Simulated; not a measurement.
# Si₂+ (quartet): inputs that go wrong at distance Si1–Si2 = 5.072 Å

3 inputs are run for Si₂+ (quartet) as typed; the log has to tell whether the result can be used and what must change.

Computed with an electronic-structure code, Gaussian basis. Level: the settings change from run to run.

22 further runs of the same task are left out: 17 that didn't finish, 5 set aside as unsound or not needed.

### Step 1. The geometry

The geometry derives from a PBE0/def2-TZVP stationary point (not a proven minimum). One bond is set to the value named and the two fragments are kept rigid.

2 atoms, charge 1, spin multiplicity 4.

Atoms are counted from 1 here; the program's logs count them from 0.

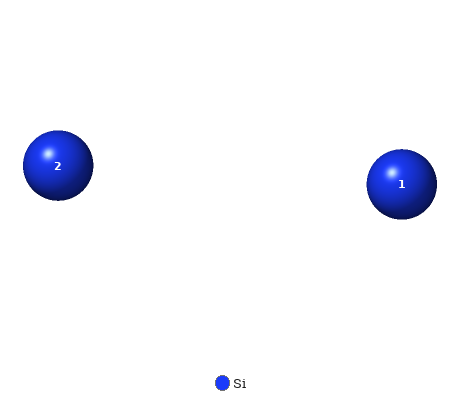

The structure; silicon blue; atoms are numbered from 1 in the order of the file.

### Step 2. Try 1

The input, in.yaml:

```yaml
crystal:
  periodic: [false, false, false]
  atoms:
    - {symbol: Si, position_ang: [0.000000, 0.000000, 0.000000]}
    - {symbol: Si, position_ang: [0.000000, 0.000000, 5.072000]}
basis:
  gaussian: {orbitals: STO-3G}
total_charge: 1
magnetization: {spin_polarized: false, initial_magnetization: 3}
hamiltonian: {xc: {name: r2SCAN}}
correlation: {method: ccsdt, electrons: all}
accuracy: high
symmetry: c1
output: {forces: true}
```

Launch:

```sh
$ dft run in.yaml --threads 1 --pin off --events-out ev --progress --plain --max-ram 2393MiB
```

What it wrote:

```text
Error: YAML parse error: error: line 13 column 1: unknown field `symmetry`, expected one of crystal, accuracy, basis, kpoints, hamiltonian, magnetization, projection, total_charge, correlation, batch, efield, external_charges, scf, relax, neb, saddle, md, ramp, phonons, dielectric, real_time, elastic, magnetic_configurations, gw, evaluate, workflow, output, checkpoint, execution
  --> <input>:13:1
   |
11 | correlation: {method: ccsdt, electrons: all}
12 | accuracy: high
13 | symmetry: c1
   | ^ unknown field `symmetry`, expected one of crystal, accuracy, basis, kpoints, hamiltonian, magnetization, projection, total_charge, correlation, batch, efield, external_charges, scf, relax, neb, saddle, md, ramp, phonons, dielectric, real_time, elastic, magnetic_configurations, gw, evaluate, workflow, output, checkpoint, execution
14 | output: {forces: true}
   |
```

Run time: 0.03 s. Hardware: 1 thread of Arm Neoverse V2, shared host.

What is wrong: The run was refused. The input holds a key that the program doesn't read here. Cure: remove it or spell it as the reference does.

### Step 3. Try 2

The input, in.yaml:

```yaml
crystal:
  periodic: [false, false, false]
  atoms:
    - {symbol: Si, position_ang: [0.000000, 0.000000, 0.000000]}
    - {symbol: Si, position_ang: [0.000000, 0.000000, 5.072000]}
basis:
  gaussian: {orbitals: cc-pVDZ}
total_charge: 1
magnetization: {spin_polarized: false, initial_magnetization: 3}
correlation: {method: sc_nevpt2, electrons: outside_noble_gas}
```

Launched as before.

What it wrote:

```text
Error: this correlation method needs an active space: name one as the reference
```

Wall time 0.03 s (1 thread of Arm Neoverse V2, shared host).

**Diagnosis.** The run was refused. This method needs an active space and has none. Cure: add an active_space block.

### Step 4. Try 3

The input, in.yaml:

```yaml
crystal:
  periodic: [false, false, false]
  atoms:
    - {symbol: Si, position_ang: [0.000000, 0.000000, 0.000000]}
    - {symbol: Si, position_ang: [0.000000, 0.000000, 5.072000]}
basis:
  gaussian: {orbitals: def2-SVP}
total_charge: 1
magnetization: {spin_polarized: false, initial_magnetization: 3}
correlation: {method: fic_nevpt4_sd, electrons: outside_noble_gas, active_space: {window: {electrons: 7, orbitals: 6}}}
frozen_core: true
```

The command is unchanged.

What it wrote:

```text
Error: YAML parse error: error: line 11 column 1: unknown field `frozen_core`, expected one of crystal, accuracy, basis, kpoints, hamiltonian, magnetization, projection, total_charge, correlation, batch, efield, external_charges, scf, relax, neb, saddle, md, ramp, phonons, dielectric, real_time, elastic, magnetic_configurations, gw, evaluate, workflow, output, checkpoint, execution
  --> <input>:11:1
   |
 9 | magnetization: {spin_polarized: false, initial_magnetization: 3}
10 | correlation: {method: fic_nevpt4_sd, electrons: outside_noble_gas…
11 | frozen_core: true
   | ^ unknown field `frozen_core`, expected one of crystal, accuracy, basis, kpoints, hamiltonian, magnetization, projection, total_charge, correlation, batch, efield, external_charges, scf, relax, neb, saddle, md, ramp, phonons, dielectric, real_time, elastic, magnetic_configurations, gw, evaluate, workflow, output, checkpoint, execution
```

Run time: 0.03 s. Hardware: 1 thread of Arm Neoverse V2, shared host.

Diagnosis: The run was refused. The input holds a key that the program doesn't read here. Cure: remove it or spell it as the reference does.

### Step 5. Summary

```csv
try,level,ended,cause,time
1,CCSDT/STO-3G,refused,the input holds a key that the program doesn't read here,0.03 s
2,'sc_nevpt2'/cc-pVDZ,refused,this method needs an active space and has none,0.03 s
3,"NEVPT4(SD)(7,6)/def2-SVP",refused,the input holds a key that the program doesn't read here,0.03 s
```

3 refused.
